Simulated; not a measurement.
## Run report: PbO, single-point calculation

The run: single-point calculation of PbO (4 atoms in the cell). Method and program: DFT PBEsol, spin-orbit coupling, plane waves, PAW.

The structure was built on a prototype by a generator; it need not be a known phase. It belongs to a series of runs on one base structure; here: bulk with spin-orbit coupling.

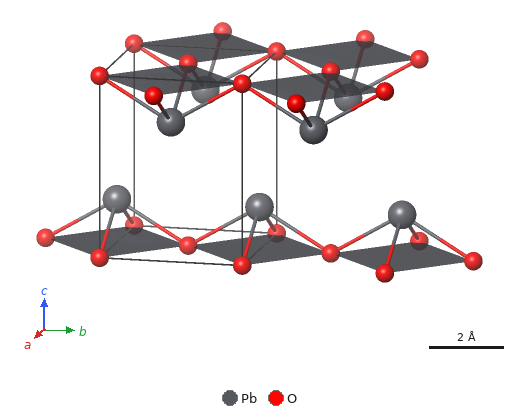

Fig. 1: The input geometry (polyhedral view of the cell of the calculation, repeated 1 × 2 × 1, seen slightly off an axis; polyhedra are completed across the faces of the cell).

### Input
```yaml
crystal:
  lattice:
    - [3.9879609043, 0.0, 0.0]
    - [0.0, 3.9879609043, 0.0]
    - [0.0, 0.0, 5.0753363984]
  atoms:
    - { symbol: Pb, position: [0.5, 0.0, 0.2333400086] }
    - { symbol: Pb, position: [0.0, 0.5, 0.7666599914] }
    - { symbol: O, position: [0.0, 0.0, 0.0] }
    - { symbol: O, position: [0.5, 0.5, 0.0] }
basis:
  ecutwfc: 420
kpoints:
  mp_grid: { grid: [8, 8, 6] }
hamiltonian:
  xc: pbesol
scf:
  occupations: { method: gaussian, width: 0.02 }
output:
  forces: true
  stress: true
  eigenvalues: true
magnetization:
  noncollinear: true
  spin_orbit: true
```

Machine: 2 threads of Arm Neoverse V1, 24 GiB of memory available, shared host.

Launch command:
```bash
dft run input.yaml --threads 2 --pin off --max-ram 5632MiB --backend cpu --events-out ev --progress --plain --runs-dir out
```

### What the program printed
```
Engine: dft, aarch64-unknown-linux-gnu
Pseudopotentials: kind: paw_fr
Pseudopotential: Pb, paw_fr, valence charge 14, recommended cutoff 420 eV (normal), Pb.paw#standard-fr
Pseudopotential: O, paw_fr, valence charge 6, recommended cutoff 420 eV (normal), O.paw#standard-fr
Functional definition: PBEsol
  exchange = pbesol_x
  correlation = pbesol_c
non-collinear run that drives no moment, with spin-orbit: no starting moment large enough to seed its density (crystal.atoms[].spin), no starting occupations that ask for one, no magnetisation constraint and no magnetic field, so the semilocal B_xc is pinned to zero
Crystal: 4 atoms, lattice volume = 80.717 Å³
Basis set: ecut = 420 eV, 1577 PW (Γ), exchange–correlation on 54×54×72 points (8 copies of the dense FFT grid, shifted against one another)
Bands: 48, of which v1, the nominal top of the filled ones, is band 40 counted from 1 (39 counted from 0)
Symmetry: 16 space group operations + 16 with time reversal
Magnetic group: BNS 129.412 (UNI 1072), of the structure as read, at distance tolerance 4.3e-5 Å
k-points: 60 of 384
Projection manifold: j_resolved (fully-relativistic pseudo-atomic orbitals)
Non-local potential: Pb, projectors of the file, l = 0: 2, l = 1: 4, l = 2: 4, l = 3: 4
Non-local potential: O, projectors of the file, l = 0: 2, l = 1: 4, l = 2: 2
PAW form: soft (Blöchl's): semilocal exchange-correlation on the pseudo side does not see the compensation charge
PAW frozen core: Pb, regenerated for the run's functional, and the local potential with it (the file was generated under x = pbe(κ = 0.804, μ = 0.2195149727645171), c = pbe(β = 0.06672455060314922))
PAW frozen core: O, regenerated for the run's functional, and the local potential with it (the file was generated under x = pbe(κ = 0.804, μ = 0.2195149727645171), c = pbe(β = 0.06672455060314922))
PAW one-centre angular grid: Pb, 590 points (default); XC on 96 Gauss nodes
PAW one-centre angular grid: O, 110 points (default); XC on 64 Gauss nodes
Initial density: superposition of atomic densities (chi_scale 0.1, normalization cell, long waves kept (reshape's long-wave potential 0.13 eV rms))
Initial wavefunctions: pseudopotential atomic-orbital guess
Functional: x = pbesol(κ = 0.804, μ = 0.12345679012345678), c = pbesol(β = 0.046)
SCF iter   1: F=—  HF=-24706.394955 eV  |F-HF|=—  |Δ(HF+E_count)|=         —  Δρ=3.80e-2  dr2=1.32e0  dr2_m=0.00e0 (ungated)  ethr=3.10e-3  |M|=0.00e0 ∫|m|=0.00e0 μB  |m|>n=0.0e0 m-floor=0.0e0 τ_xc=0.0e0  β_m=0.30  ⟨swp⟩=8.2  Hψ=7504  notcnv=0
preconditioner: auto → Resta (q_TF=auto, 2.427 Å⁻¹)  ε∞=3.9  [insulator: Δε(μ)=1.379 eV  Ē_g=15.303 eV  σ=0.020 eV  W_gap=1.00  n_scr=18 (ndim 8)  ℏωp=26.1 eV  f_vac=0.000  D(μ)=0.00/eV (n_scr^D=0)  ε∞_Penn≈3.9]
spin=Noncollinear: Resta preconditioning applied to the charge; magnetization (m_x, m_y, m_z) channels mix plain (no charge-response kernel on spin).
SCF iter   2: F=—  HF=-24706.179307 eV  |F-HF|=—  |Δ(HF+E_count)|=   2.16e-1  Δρ=2.62e-2  dr2=5.54e-1  dr2_m=0.00e0 (ungated)  ethr=3.10e-3  |M|=0.00e0 ∫|m|=0.00e0 μB  |m|>n=0.0e0 m-floor=0.0e0 τ_xc=0.0e0  β_m=0.53  ⟨swp⟩=1.9  Hψ=1806  notcnv=0  defer=192
SCF iter   3: F=—  HF=-24706.068478 eV  |F-HF|=—  |Δ(HF+E_count)|=   1.11e-1  Δρ=8.92e-3  dr2=8.80e-2  dr2_m=0.00e0 (ungated)  ethr=1.39e-3  |M|=0.00e0 ∫|m|=0.00e0 μB  |m|>n=0.0e0 m-floor=0.0e0 τ_xc=0.0e0  β_m=0.52  ⟨swp⟩=2.1  Hψ=2550  notcnv=0  defer=210
SCF iter   4: F=—  HF=-24706.061878 eV  |F-HF|=—  |Δ(HF+E_count)|=   6.60e-3  Δρ=3.75e-3  dr2=9.86e-3  dr2_m=0.00e0 (ungated)  ethr=2.20e-4  |M|=0.00e0 ∫|m|=0.00e0 μB  |m|>n=0.0e0 m-floor=0.0e0 τ_xc=0.0e0  β_m=0.76  ⟨swp⟩=2.8  Hψ=1924  notcnv=0  defer=210
SCF iter   5: F=—  HF=-24706.065445 eV  |F-HF|=—  |Δ(HF+E_count)|=   3.57e-3  Δρ=6.84e-4  dr2=4.07e-4  dr2_m=0.00e0 (ungated)  ethr=2.46e-5  |M|=0.00e0 ∫|m|=0.00e0 μB  |m|>n=0.0e0 m-floor=0.0e0 τ_xc=0.0e0  β_m=0.88  ⟨swp⟩=2.6  Hψ=2264  notcnv=0  defer=210
SCF iter   6: F=—  HF=-24706.065880 eV  |F-HF|=—  |Δ(HF+E_count)|=   4.35e-4  Δρ=2.23e-4  dr2=4.11e-5  dr2_m=0.00e0 (ungated)  ethr=1.02e-6  |M|=0.00e0 ∫|m|=0.00e0 μB  |m|>n=0.0e0 m-floor=0.0e0 τ_xc=0.0e0  β_m=0.94  ⟨swp⟩=2.7  Hψ=2449  notcnv=0  defer=210
SCF iter   7: F=—  HF=-24706.065921 eV  |F-HF|=—  |Δ(HF+E_count)|=   4.06e-5  Δρ=3.40e-5  dr2=1.08e-6  dr2_m=0.00e0 (ungated)  ethr=1.03e-7  |M|=0.00e0 ∫|m|=0.00e0 μB  |m|>n=0.0e0 m-floor=0.0e0 τ_xc=0.0e0  β_m=0.97  ⟨swp⟩=2.0  Hψ=1872  notcnv=0  defer=210
SCF iter   8: F=—  HF=-24706.065923 eV  |F-HF|=—  |Δ(HF+E_count)|=   1.84e-6  Δρ=1.20e-5  dr2=1.30e-7  dr2_m=0.00e0 (ungated)  ethr=2.71e-9  |M|=0.00e0 ∫|m|=0.00e0 μB  |m|>n=0.0e0 m-floor=0.0e0 τ_xc=0.0e0  β_m=0.97  ⟨swp⟩=2.0  Hψ=2413  notcnv=0  defer=210
SCF iter   9: F=-24706.065923 eV  HF=-24706.065923 eV  |F-HF|=4.43e-9  |Δ(HF+E_count)|=   7.46e-8  Δρ=2.74e-6  dr2=6.73e-9  dr2_m=0.00e0 (ungated)  ethr=2.50e-10  |M|=0.00e0 ∫|m|=0.00e0 μB  |m|>n=0.0e0 m-floor=0.0e0 τ_xc=0.0e0  ⟨swp⟩=12.1  Hψ=6396  notcnv=0
SCF 1 converged in 9 iterations: F = -24706.065923 eV  dr2 = 6.73e-9
  greatest PAW one-centre occupation: 0.982 electrons in one spin orbital (limit 2), on the Pb atom at site 1 (counted from 0), in its partial waves of l = 2
SCF converged after 9 iterations
Magnetization: |M| = 0.0000 μB,  M = (+0.0000, +0.0000, +0.0000) μB
Absolute magnetization: 0.0000 μB (∫|m|)
  site 0: m = (+0.0000, +0.0000, +0.0000) μB, |m| = 0.0000 μB  (R = 0.96 Å)
  site 1: m = (+0.0000, +0.0000, +0.0000) μB, |m| = 0.0000 μB  (R = 0.96 Å)
  site 2: m = (+0.0000, +0.0000, +0.0000) μB, |m| = 0.0000 μB  (R = 0.96 Å)
  site 3: m = (+0.0000, +0.0000, +0.0000) μB, |m| = 0.0000 μB  (R = 0.96 Å)
Free energy (F): -24706.065923 eV
Harris-Foulkes:  -24706.065923 eV  (|F-HF|=4.43e-9)
Internal energy: -24706.065923 eV  (E = F + TS)
E sigma→0 (E₀):  -24706.065923 eV
Fermi energy:    8.712732 eV
--- Per-component energies (eV) ---
  E_band       = -116.597351
  E_kinetic    = 927.478469
  E_local      = -3172.329088  (includes V_loc(G=0)·N_el)
  E_nonlocal   = 804.155617
  E_hartree    = 1260.405188
  E_xc         = -582.745230
  E_vxc        = -451.423111  (∫ρ·V_xc dr)
  E_paw        = -20894.829730  (= ΣΔE_a)
  E_vpaw       = -745.296138  (= ΣTr[D̂ρ^β])
  E_aug_tail   = 0.004814  (compensation charges beyond the density's cutoff)
  E_ewald      = -3048.425656
  E_core_change = 0.219693  (= ΣΔE_core)
  E_smearing   = -0.000000  (= −TS)
  E_closure    = 0.000000  (closes the sum)
  Σ components = -24706.065923   (vs F -24706.065923, Δ=0.00e0)
--- Forces (eV/Å), atoms counted from 1 ---
  atom   1  Pb     0.00000000     0.00000000     0.02778385
  atom   2  Pb    -0.00000000     0.00000000    -0.02778385
  atom   3  O     -0.00000000     0.00000000     0.00000000
  atom   4  O      0.00000000     0.00000000    -0.00000000
  max |Σ_I F_I| component: 1.67e-16 eV/Å
--- Stress (GPa, compression-positive) ---
       -0.367085       0.000000      -0.000000
        0.000000      -0.367085      -0.000000
       -0.000000      -0.000000       0.102787
  P = ⅓ Tr σ = -0.2105 GPa (-2.105 kbar)
--- Band table (eV; the first three rows and the last of 60) ---
  k-point 0: bands = ["-10.2451", "-10.2451", "-9.9458", "-9.9458", "-9.1289", "-9.1289", "-9.1225", "-9.1225", "-9.0713", "-9.0713", "-8.1850", "-8.1850", "-6.6872", "-6.6872", "-6.5633", "-6.5633", "-6.5503", "-6.5503", "-6.5376", "-6.5376", "-6.4247", "-6.4247", "-5.6366", "-5.6366", "0.9507", "0.9507", "1.5937", "1.5937", "3.5741", "3.5741", "3.9554", "3.9554", "6.2554", "6.2554", "6.3788", "6.3788", "6.4668", "6.4668", "8.1074", "8.1074", "10.2102", "10.2102", "12.3407", "12.3407", "13.3956", "13.3956", "14.2146", "14.2146"]
  k-point 1: bands = ["-10.2403", "-10.2403", "-9.9436", "-9.9436", "-9.1270", "-9.1270", "-9.1180", "-9.1180", "-9.0731", "-9.0731", "-8.1906", "-8.1906", "-6.6799", "-6.6799", "-6.5623", "-6.5623", "-6.5496", "-6.5496", "-6.5359", "-6.5359", "-6.4361", "-6.4361", "-5.6351", "-5.6351", "0.3654", "0.3654", "2.3454", "2.3454", "3.6120", "3.6120", "3.9884", "3.9884", "6.2438", "6.2438", "6.3696", "6.3696", "6.4631", "6.4631", "7.9468", "7.9468", "10.0076", "10.0076", "12.1799", "12.1799", "13.0337", "13.0337", "13.6043", "13.6043"]
  k-point 2: bands = ["-10.2306", "-10.2306", "-9.9394", "-9.9394", "-9.1232", "-9.1232", "-9.1068", "-9.1068", "-9.0787", "-9.0787", "-8.2021", "-8.2021", "-6.6641", "-6.6641", "-6.5571", "-6.5571", "-6.5481", "-6.5481", "-6.5325", "-6.5325", "-6.4632", "-6.4632", "-5.6321", "-5.6321", "-0.1759", "-0.1759", "3.2978", "3.2978", "3.6931", "3.6931", "4.0564", "4.0564", "6.2121", "6.2121", "6.3522", "6.3522", "6.4538", "6.4538", "7.4749", "7.4749", "9.8111", "9.8111", "11.8168", "11.8168", "12.4448", "12.4448", "12.9450", "12.9450"]
  k-point 59: bands = ["-10.0363", "-10.0363", "-10.0363", "-10.0363", "-9.0704", "-9.0704", "-9.0704", "-9.0704", "-8.4700", "-8.4700", "-8.4700", "-8.4700", "-6.5274", "-6.5274", "-6.5274", "-6.5274", "-6.4780", "-6.4780", "-6.4780", "-6.4780", "-5.9842", "-5.9842", "-5.9842", "-5.9842", "-0.0385", "-0.0385", "-0.0385", "-0.0385", "4.1692", "4.1692", "4.1692", "4.1692", "5.9344", "5.9344", "5.9344", "5.9344", "7.0149", "7.0149", "7.0149", "7.0149", "11.3890", "11.3890", "11.3890", "11.3890", "12.6350", "12.6350", "12.6350", "12.6350"]
```

### Key numbers

| quantity | value |
| --- | --- |
| outcome | converged |
| space group (tolerance 0.01 Å) | P4/nmm (129) |
| electrons treated | 40 |
| free energy | −24706.0659 eV |
| Fermi energy | 8.713 eV |
| gap on the k-point mesh | 1.20 eV |
| net moment of the cell | 0.00 μB |
| integrated absolute moment | 0.00 μB |
| pressure | −0.21 GPa |
| largest force (length of the vector) | 0.028 eV/Å |
| wall time | 22 s (CPU time 44 s) |
| peak memory | 0.7 GiB |
